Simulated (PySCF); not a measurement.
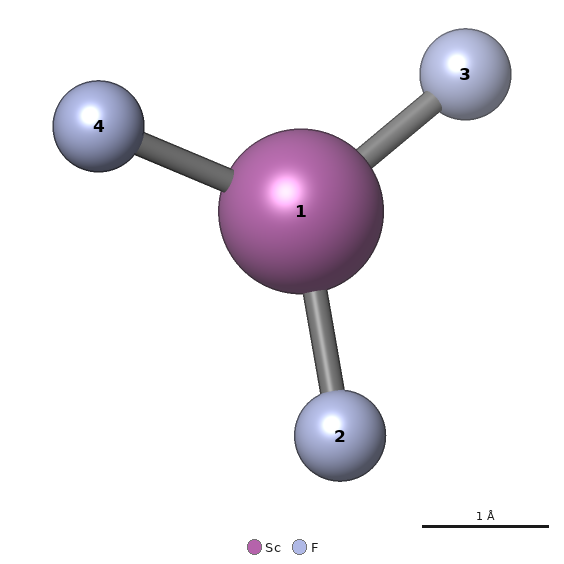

Orthographic view. Atoms fade into the background with distance from the viewer. Charge 0, singlet. Computed geometry: PBE0-D3(BJ)/def2-SVP optimisation. No frequency run is at hand to confirm it as a minimum.

Write a Z-matrix (Å, degrees) in the order of the atom numbers, with these reference atoms: 2 to 1; 3 to 1, 2; 4 to 1, 2, 3.

```
Sc 
F    1   1.820
F    1   1.822   2   119.4
F    1   1.822   2   119.9   3   179.8
```

Timing: the PBE0-D3(BJ)/def2-SVP geometry optimisation behind this (4 atoms in its input) took 7 s of wall time on one thread (processor not recorded).
